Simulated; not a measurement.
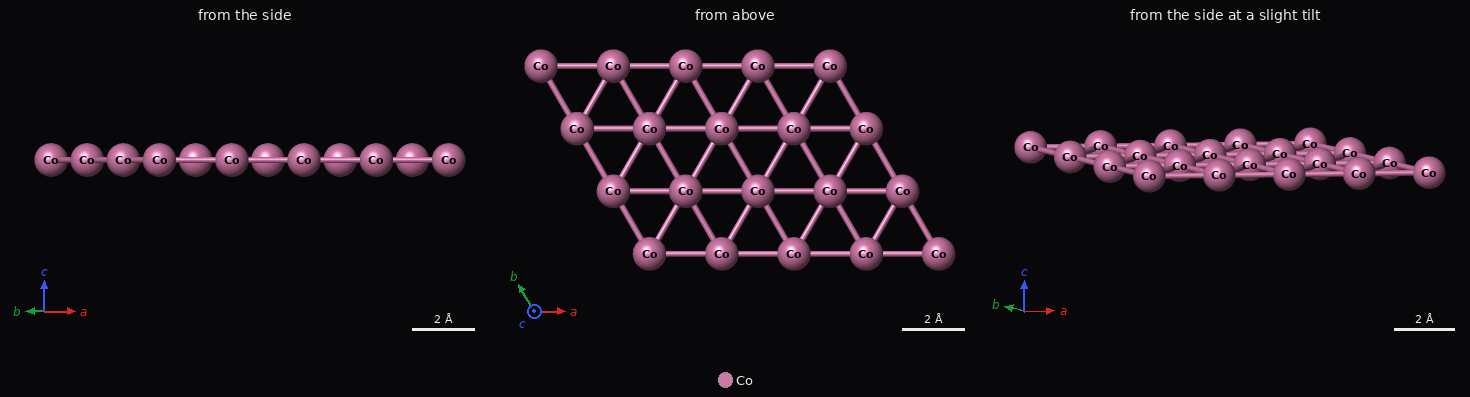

A ball-and-stick picture of a periodic sheet, seen from the side, from above and from the side at a slight tilt. The surface normal points up in side views; the vacuum is left out. 4×3 cells are drawn in the plane, with atoms at the edges repeated.

The cell holds 1 Co.

### How far does the slab extend along the normal?

About 0.0 Å from the lowest to the highest atom.

### What is bonded to what?

Every Co atom has six Co at about 2.3 Å as neighbours. The contacts within bonding distance build Co layers parallel to the surface.

Its origin is a structure type filled with this element by a generator (whether the element takes this form wasn't checked). The geometry is the end of a relaxation with DFT PBE, scalar-relativistic, plane waves, PAW.

The PBE cell relaxation behind this took 58 s on one thread of Arm Neoverse V2, with a peak memory of 0.48 GiB. The host was shared, so the time is rough. The program was a development build.
